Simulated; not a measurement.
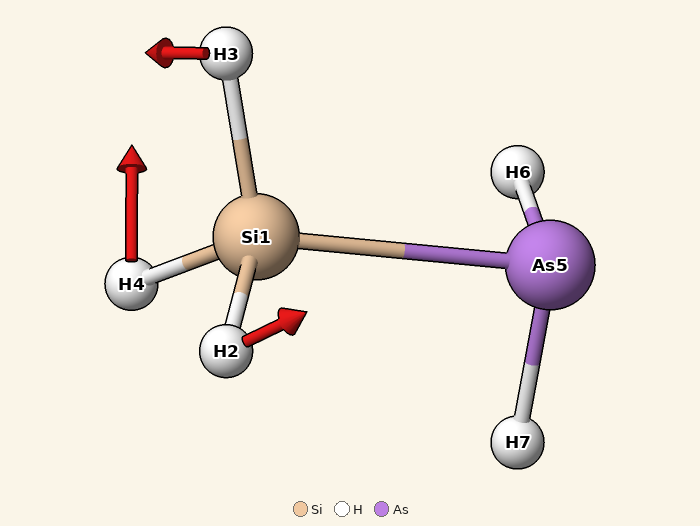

The arrows show one normal mode. Harmonic vibrations computed with RKS PBE0-D4/def2-TZVP at a stationary point of the same level.

### Describe the motion.

Mostly H–Si–H bending.

### At what wavenumber does it lie?

946 cm⁻¹; it is mode 9 of 15 counted from the lowest.

Time and hardware: a run of the PBE0-D4/def2-TZVP vibrational analysis behind this (7 atoms in its input) took 20 s of wall time on 8 threads of Arm Neoverse V1. The host was shared, so the time is rough. The program was a development build.
